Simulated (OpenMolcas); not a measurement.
# Single-point calculation of BHCl₂ (charge +1)

The run: single-point calculation of BHCl₂, charge +1, multiplicity 2. Method and program: CASPT2/STO-3G (OpenMolcas 26.06).

The geometry is that of the parent species in another charge or spin state. The geometry comes from this level: GFN2-xTB.

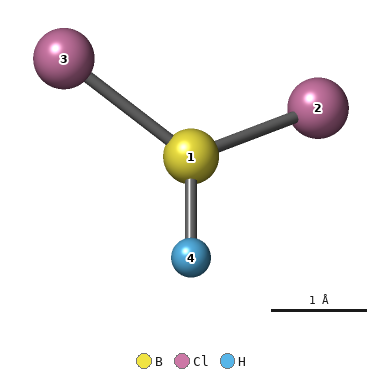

**Figure 1.** The structure as given in the input (ball-and-stick view, seen at a tilt; atoms are numbered from 1 in the order of the input).

**Key numbers**

```tsv
quantity	value
outcome	converged
total energy	−933.841699 hartree
CASSCF energy	−933.794609 hartree
basis functions	24
hardware	1 thread of Arm Neoverse V2, 24 GiB of memory available, shared host
wall time	1.6 s
peak memory	0.37 GiB
```

**The input**
```
>>> EXPORT MOLCAS_PRINT=2
&gateway
baslib=$CurrDir
coord
4
angstrom
B       -0.067270      -0.112350       0.001160
Cl       1.633390      -0.145760       0.012580
Cl      -0.893540       1.375320      -0.017490
H       -0.672580      -1.117210       0.003750
basis=STO-3G
group=NoSym
&seward
&rasscf
fileorb=$CurrDir/step2.RasOrb
spin=2
nactel=3 0 0
inactive=18
ras2=3
orblisting=Nothing
orbappear=Compact
&caspt2
imaginary=0.1
frozen=11
```

Launch command:
```bash
export MOLCAS_MEM=1860
pymolcas step3.input > step3.log
```

**What the program printed**
```
--- Start Module: gateway ---

                                              &GATEWAY

                       available to each process: 1.9 GB of memory, 1 thread

 Basis Set     1 Label: B.STO-3G
 Basis set is read from library:.
 basistype.tbl is not found

 Basis Set     2 Label: CL.STO-3G
 Basis set is read from library:.
 basistype.tbl is not found

 Basis Set     3 Label: H.STO-3G
 Basis set is read from library:.
 basistype.tbl is not found

++    Symmetry information:
      ---------------------

                    Character Table for C1

                             E
                    a        1  x, y, xy, Rz, z, xz, Ry, yz, Rx, I
--

++    Basis set information:
      ----------------------

      Basis set label: B.STO-3G.........

      Electronic valence basis set:
      ------------------
      Associated Effective Charge   5.000000 au
      Associated Actual Charge      5.000000 au
      Nuclear Model: Point charge

      Shell  nPrim  nBasis  Cartesian Spherical Contaminant
         s       6       2        X
         p       3       1        X

      Basis set label: CL.STO-3G.........

      Electronic valence basis set:
      ------------------
      Associated Effective Charge  17.000000 au
      Associated Actual Charge     17.000000 au
      Nuclear Model: Point charge

      Shell  nPrim  nBasis  Cartesian Spherical Contaminant
         s       9       3        X
         p       6       2        X

      Basis set label: H.STO-3G.........

      Electronic valence basis set:
      ------------------
      Associated Effective Charge   1.000000 au
      Associated Actual Charge      1.000000 au
      Nuclear Model: Point charge

      Shell  nPrim  nBasis  Cartesian Spherical Contaminant
         s       3       1        X
--

++    Molecular structure info:
      -------------------------

                    ************************************************
                    **** Cartesian Coordinates / bohr, angstrom ****
                    ************************************************

     Center  Label                x              y              z                     x              y              z
        1      B1              -0.127122      -0.212311       0.002192             -0.067270      -0.112350       0.001160
        2      CL2              3.086660      -0.275446       0.023773              1.633390      -0.145760       0.012580
        3      CL3             -1.688546       2.598978      -0.033051             -0.893540       1.375320      -0.017490
        4      H4              -1.270992      -2.111221       0.007086             -0.672580      -1.117210       0.003750

                    ***************************************
                    *    InterNuclear Distances / bohr    *
                    ***************************************

               1 B1            2 CL2           3 CL3           4 H4
    1 B1       0.000000
    2 CL2      3.214474        0.000000
    3 CL3      3.215996        5.573880        0.000000
    4 H4       2.216827        4.728581        4.728841        0.000000

                    *******************************************
                    *    InterNuclear Distances / angstrom    *
                    *******************************************

               1 B1            2 CL2           3 CL3           4 H4
    1 B1       0.000000
    2 CL2      1.701026        0.000000
    3 CL3      1.701832        2.949570        0.000000
    4 H4       1.173094        2.502257        2.502395        0.000000
--

            Nuclear Potential Energy            114.16785317 au

--- Stop Module: gateway /rc=_RC_ALL_IS_WELL_ ---

--- Start Module: seward ---

                                              &SEWARD

                       available to each process: 1.9 GB of memory, 1 thread

               SEWARD will generate:
                  Multipole Moment integrals up to order  2
                  Kinetic Energy integrals
                  Nuclear Attraction integrals (point charge)
                  One-Electron Hamiltonian integrals
                  Velocity integrals
                  Orbital angular momentum around (  0.5638   0.9369  -0.0036 )
                  Velocity quadrupole around (  0.5638   0.9369  -0.0036 )
                  Two-Electron Repulsion integrals

                   Integrals are discarded if absolute value <: 1.00E-14
                   Integral cutoff threshold is set to       <: 1.00E-16

            Nuclear Potential Energy            114.16785317 au

      Basis set specifications :
      Symmetry species         a
      Basis functions           24

--- Stop Module: seward /rc=_RC_ALL_IS_WELL_ ---

--- Start Module: rasscf ---

                                              &RASSCF

                       available to each process: 1.9 GB of memory, 1 thread

      Header of the ONEINT file:
      --------------------------

      OrdInt status: non-squared

      Cartesian coordinates in angstrom:
      -----------------------------------------------------
      No.  Label        X            Y            Z
      -----------------------------------------------------
       1   B1        -0.06727000  -0.11235000   0.00116000
       2   CL2        1.63339000  -0.14576000   0.01258000
       3   CL3       -0.89354000   1.37532000  -0.01749000
       4   H4        -0.67258000  -1.11721000   0.00375000
      -----------------------------------------------------
      Nuclear repulsion energy =  114.16785317

++    Wave function specifications:
      -----------------------------

      Number of closed shell electrons          36
      Number of electrons in active shells       3
      Max number of holes in RAS1 space          0
      Max nr of electrons in RAS3 space          0
      Number of inactive orbitals               18
      Number of active orbitals                  3
      Number of secondary orbitals               3
      Spin quantum number                      0.5
      State symmetry                             1
--

++    Orbital specifications:
      -----------------------

      Symmetry species                           1
                                                 a
      Frozen orbitals                            0
      Inactive orbitals                         18
      Active orbitals                            3
      RAS1 orbitals                              0
      RAS2 orbitals                              3
      RAS3 orbitals                              0
      Secondary orbitals                         3
      Deleted orbitals                           0
      Number of basis functions                 24
--

++    CI expansion specifications:
      ----------------------------

      Number of CSFs                             8
      Number of determinants                     9
      Number of root(s) required                 1
      Root chosen for geometry opt.              1
      CI root used                               1

      highest root included in the CI            1
      max. size of the explicit Hamiltonian      8
--

++    Optimization specifications:
      ----------------------------

      RASSCF algorithm: Conventional
      Maximum number of macro iterations       200
      Maximum number of SX iterations          100
      Threshold for RASSCF energy            1.000E-08
      Threshold for max MO rotation          1.000E-01
      Threshold for max BLB element          1.000E-04
      Level shift parameter                  5.000E-01
      Make Quasi-Newton update
--

      The MO-coefficients are taken from the file:
      step2.RasOrb
      Title: RASSCF average (pseudo-natural) orbitals

      Total molecular charge    1.00

      ************************************************************************************************************************
      *                                            Wave function control section                                             *
      ************************************************************************************************************************

                                         RASSCF iterations: Energy and convergence statistics
                                         ----------------------------------------------------

          iter iter root      energy       change     param      element    value   shift minimum  type update hh:mm:ss
 Nr of preliminary CI iterations:   1
        1   1    3    1  -933.79460908    0.00E+00   1.71E-05   14  22 1  4.00E-06   0.45   0.00    SX    NO    0:00:00
        2   1    3    1  -933.79460908   -8.97E-11   6.49E-06   14  22 1  2.24E-06   0.45   0.00    SX    NO    0:00:00
        3   1    3    1  -933.79460908   -2.38E-11   3.21E-06   14  22 1  1.27E-06   0.45   0.00    SX    NO    0:00:00
        4   1    2    1  -933.79460908   -6.14E-12   1.99E-06   18  22 1  8.39E-07   0.45   0.00    SX    NO    0:00:00
      Convergence after  4 iterations
        5   1    2    1  -933.79460908   -3.98E-12   1.99E-06   18  22 1  5.96E-07   0.45   0.00    SX    NO    0:00:00

      ************************************************************************************************************************
                                                      Wave function printout:
                       occupation of active orbitals, and spin coupling of open shells (u,d: Spin up or down)
      ************************************************************************************************************************

      Note: transformation to natural orbitals
      has been made, which may change the order of the CSFs.

      printout of CI-coefficients larger than  0.05 for root  1
      energy=    -933.794609
      conf/sym  111     Coeff  Weight
             1  2u0   0.99595 0.99191
             8  0u2   0.08226 0.00677

      Natural orbitals and occupation numbers for root  1
      sym 1:   1.984794   1.000028   0.015178

      ************************************************************************************************************************
      *                                                    Final results                                                     *
      ************************************************************************************************************************

++    Final optimization conditions:
      ------------------------------

      Average CI energy                            -933.79460908
      RASSCF energy for state  1                   -933.79460908
      Super-CI energy                                -0.00000000
      RASSCF energy change                           -0.00000000
      Max change in MO coefficients               2.924E-06
      Max non-diagonal density matrix element     1.989E-06
      Maximum BLB matrix element                  5.956E-07
      (orbital pair  18,  22 in symmetry   1)
      Norm of electronic gradient            1.178E-06
--

      Final state energy(ies):
      ------------------------

::    RASSCF root number  1 Total energy:   -933.79460908
      Von Neumann Entropy (Root   1) =  0.56436

      Mulliken population analysis for root number:  1
      -----------------------------------------------

++    Molecular charges:
      ------------------

      Mulliken charges per centre
      ---------------------------

                B1      CL2     CL3     H4
      Total    4.6332 16.9601 16.5158  0.8909

      N-E      0.3668  0.0399  0.4842  0.1091

      Total electronic charge=   39.000000

      Total            charge=    1.000000
--

      Expectation values of various properties for root number:  1
      -----------------------------------------------------------

++    Molecular properties:
      ---------------------

      Charge (e):
                      =    1.0000
      Dipole Moment (debye):
      Origin of the operator (angstrom)=    0.2984    0.4958   -0.0019
                   X= -3.8403E+00               Y=  5.9718E-01               Z= -2.9412E-02           Total=  3.8866E+00
      Center of Charge (angstrom)
                     X=   -0.50115284               Y=    0.62013153               Z=   -0.00801648
      Quadrupole Moment (debye*angstrom):
      Origin of the operator (angstrom)=    0.2984    0.4958   -0.0019
                  XX= -2.3054E+01              XY= -9.0565E-01              XZ=  3.4692E-02              YY= -2.4865E+01
                  YZ= -2.4786E-02              ZZ= -2.7052E+01
      In traceless form (debye*angstrom)
                  XX=  2.9043E+00              XY= -1.3585E+00              XZ=  5.2038E-02              YY=  1.8815E-01
                  YZ= -3.7179E-02              ZZ= -3.0925E+00
--

      Mulliken spin population analysis for root number:  1
      ---------------------------------------------------

++    Molecular charges:
      ------------------

      Mulliken spin population per centre
      ---------------------------

                B1      CL2     CL3     H4
      Total   -0.0125  0.0641  0.9179  0.0306

      Total electronic spin=    1.000000
--

      Average orbitals are written to the RASORB file
      Natural orbitals for root   1 are written to the RASORB.1 file
      Spin density orbitals for root   1 are written to the SPDORB.1 file

--- Stop Module: rasscf /rc=_RC_ALL_IS_WELL_ ---

--- Start Module: caspt2 ---

                                              &CASPT2

                       available to each process: 1.9 GB of memory, 1 thread

 ###############################################################################
 ###    WARNING: User changed nr of frozen orbitals.                         ###
 ###############################################################################

++    Wave function specifications:
      -----------------------------

      Number of closed shell electrons          14
      Number of electrons in active shells       3
      Max number of holes in RAS1 space          0
      Max number of electrons in RAS3 space      0
      Number of inactive orbitals                7
      Number of active orbitals                  3
      Number of secondary orbitals               3
      Spin quantum number                      0.5
      State symmetry                             1
      Number of CSFs                             8
      Number of CASSCF root(s) available         1
      CASPT2 state passed to geometry opt.       1
      A file JOBMIX will be created
      This is a CASSCF or RASSCF reference function
--

++    Orbital specifications:
      -----------------------

      Symmetry species                           1
                                                 a
      Frozen orbitals                           11
      Inactive orbitals                          7
      Active orbitals                            3
      Secondary orbitals                         3
      Deleted orbitals                           0
      Number of basis functions                 24
--

++    CASPT2 specifications:
      ----------------------

      Type of calculation                        SS-CASPT2
      Fock operator                              state-specific
      IPEA shift                                 0.25
      Real shift                                 0.00
      Imaginary shift                            0.10
      The input orbitals will be transformed to quasi-canonical
--

--------------------------------------------------------------------------------
 Estimated memory requirements:
  POLY3 :                   250248
  RHS:                      251265
  SIGMA :                   251512
  PRPCTL:                        0
 Available workspace:    232490946

++ CASPT2 computation for group   1

********************************************************************************
 Multi-State initialization phase begins for group   1
--------------------------------------------------------------------------------
********************************************************************************
 Compute H0 matrices for state    1
--------------------------------------------------------------------------------
--------------------------------------------------------------------------------
 H0 matrices have been computed.

********************************************************************************
  CASPT2 EQUATION SOLUTION
--------------------------------------------------------------------------------

  Total nr of CASPT2 parameters:
   Before reduction:        1785
   After  reduction:        1461

 Variance of |WF0>:       0.0949539822

 The contributions to the second order correlation energy in atomic units.
-----------------------------------------------------------------------------------------------------------------------------
  IT.      VJTU        VJTI        ATVX        AIVX        VJAI        BVAT        BJAT        BJAI        TOTAL       RNORM
-----------------------------------------------------------------------------------------------------------------------------
   1    -0.000522   -0.001176   -0.000051   -0.014950   -0.003340   -0.000404   -0.001398   -0.024928   -0.046768    0.002015
   2    -0.000527   -0.001181   -0.000051   -0.015067   -0.003350   -0.000413   -0.001406   -0.024951   -0.046948    0.000178
   3    -0.000527   -0.001181   -0.000052   -0.015069   -0.003350   -0.000413   -0.001405   -0.024951   -0.046948    0.000021
   4    -0.000527   -0.001181   -0.000052   -0.015068   -0.003350   -0.000413   -0.001405   -0.024950   -0.046947    0.000002
-----------------------------------------------------------------------------------------------------------------------------

  FINAL CASPT2 RESULT:

      Reference energy:        -933.7946090798
      E2 (Non-variational):      -0.0469467625
      Shift correction:          -0.0001433282
      E2 (Variational):          -0.0470900907
      Total energy:            -933.8416991705
      Residual norm:              0.0000002135
      Reference weight:           0.97561

      Contributions to the CASPT2 correlation energy
      Active & Virtual Only:         -0.0004648642
      One Inactive Excited:          -0.0170000070
      Two Inactive Excited:          -0.0294818913

++ Denominators, etc.
--------------------------------------------------------------------------------------------------------------
 Report on small energy denominators, large coefficients, and large energy contributions.
CASE  SYMM ACTIVE-MIX  NON-ACTIVE INDICES          DENOMINATOR     RHS VALUE       COEFFICIENT     CONTRIBUTION
VJTU     1  Mu1.0001  In1.017                       0.13681950      0.00000218     -0.00001579     -0.00000000
VJTU     1  Mu1.0001  In1.018                       0.11256800      0.00011618     -0.00031878     -0.00000004
AIVX     1  Mu1.0008  In1.017 Se1.022               1.77782861     -0.09456805      0.05283551     -0.00499655
BJAIP    1  Se1.023 In1.014 Se1.023 In1.014         2.23979429      0.07318515     -0.03279570     -0.00240016
BJAIP    1  Se1.024 In1.015 Se1.024 In1.015         2.59082090      0.10313592     -0.03991852     -0.00411703
BJAIP    1  Se1.022 In1.017 Se1.022 In1.017         1.19599517      0.05241417     -0.04352049     -0.00228109
BJAIM    1  Se1.022 In1.014 Se1.022 In1.016         1.88609648     -0.04866599      0.02591427     -0.00126114
--

   (Skipping property calculation,
    use PROP keyword to activate)
--

  Total CASPT2 energies:
::    CASPT2 Root  1     Total energy:   -933.84169917

  A NEW JOBIPH FILE NAMED 'JOBMIX' IS PREPARED.
********************************************************************************
--- Stop Module: caspt2 /rc=_RC_ALL_IS_WELL_ ---

.##################.
.# Happy landing! #.
.##################.

    Timing: Wall=1.42 User=1.06 System=0.35
```
